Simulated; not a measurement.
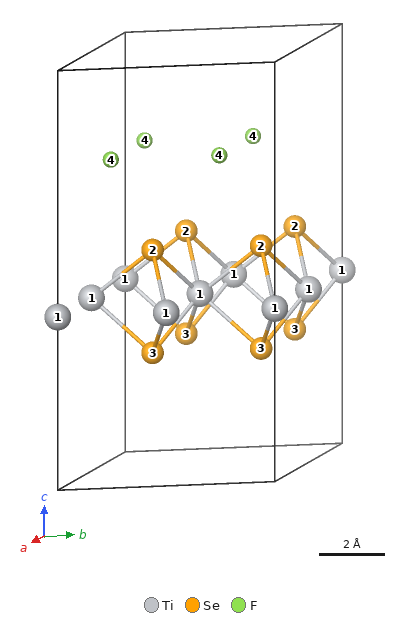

The input geometry (ball-and-stick view of the 2 × 2 repeat of the cell, with the vacuum cut short, seen slightly off an axis; atoms are numbered from 1 in the order of the input).

Run report: TiSe2F, single-point calculation (part 1 of 3)

The run: single-point calculation of TiSe2F (slab, 4 atoms in the cell). Method and program: DFT PBE+D3(BJ), scalar-relativistic, plane waves, PAW, spin-polarised.

Figures and captions count atoms from 1; the log counts them from 0 in places.

Input file:
```yaml
crystal:
  lattice:
    - [3.4481400752, 0.0, 0.0]
    - [-1.7240700376, 2.9861769009, 0.0]
    - [0.0, 0.0, 20.2457336307]
  atoms:
    - { symbol: Ti, position: [0.0, 0.0, 0.277730949] }
    - { symbol: Se, position: [0.3333333333, 0.6666666667, 0.3578894084] }
    - { symbol: Se, position: [0.3333333333, 0.6666666667, 0.1975724897] }
    - { symbol: F, position: [0.5, 1.3333333333, 0.5060687757], spin: 1.0 }
basis:
  ecutwfc: 420
kpoints:
  mp_grid: { grid: [9, 9, 1] }
hamiltonian:
  xc: pbe
  dispersion: d3bj
scf:
  occupations: { method: gaussian, width: 0.05 }
output:
  forces: true
  eigenvalues: true
  populations: true
magnetization:
  spin_polarized: true
efield:
  axis: 3
  dipole_correction: true
  ramp_width: 0.04
```

Launch command:
```bash
dft run input.yaml --threads 1 --pin off --max-ram 3072MiB --backend cpu --events-out ev --progress --plain --runs-dir out
```

Output:
```
Engine: dft, x86_64-unknown-linux-gnu
Pseudopotentials: kind: paw
Pseudopotential: Ti, paw, valence charge 12, recommended cutoff 420 eV (normal), Ti.paw
Pseudopotential: Se, paw, valence charge 16, recommended cutoff 420 eV (normal), Se.paw
Pseudopotential: F, paw, valence charge 7, recommended cutoff 420 eV (normal), F.paw
Functional definition: PBE
  parameter kappa = 0.804
  parameter beta = 0.06672455060314922
  exchange = pbe_x(kappa = kappa, mu = beta*pi^2/3)
  correlation = pbe_c(beta = beta)
Crystal: 4 atoms, lattice volume = 208.465 Å³
Basis set: ecut = 420 eV, 4051 PW (Γ), exchange–correlation on 48×48×288 points (8 copies of the dense FFT grid, shifted against one another)
Bands: 32, of which v1, the nominal top of the filled ones, is band 26 counted from 1 (25 counted from 0)
Symmetry: 1 space group operations
k-points: 41 of 81 (time reversal used)
Non-local potential: Ti, projectors of the file, l = 0: 3, l = 1: 2, l = 2: 3, l = 3: 1
Non-local potential: Se, projectors of the file, l = 0: 2, l = 1: 2, l = 2: 3, l = 3: 1
Non-local potential: F, projectors of the file, l = 0: 2, l = 1: 2, l = 2: 1
PAW form: soft (Blöchl's): semilocal exchange-correlation on the pseudo side does not see the compensation charge
PAW one-centre angular grid: Ti, 590 points (default); XC on 64 Gauss nodes
PAW one-centre angular grid: Se, 590 points (default); XC on 64 Gauss nodes
PAW one-centre angular grid: F, 110 points (default); XC on 64 Gauss nodes
Starting moments: Σ|m| = 1 μB on 1 of 4 sites
Initial wavefunctions: pseudopotential atomic-orbital guess
Functional: x = pbe(κ = 0.804, μ = 0.2195149727645171), c = pbe(β = 0.06672455060314922)
```

Time and hardware: the PBE+D3(BJ) single point behind this (4 atoms in its input) took 63 s of wall time on one thread of Intel Xeon 6975P-C (Granite Rapids), with a peak memory of 0.76 GiB. The host was shared, and the program was a development build.
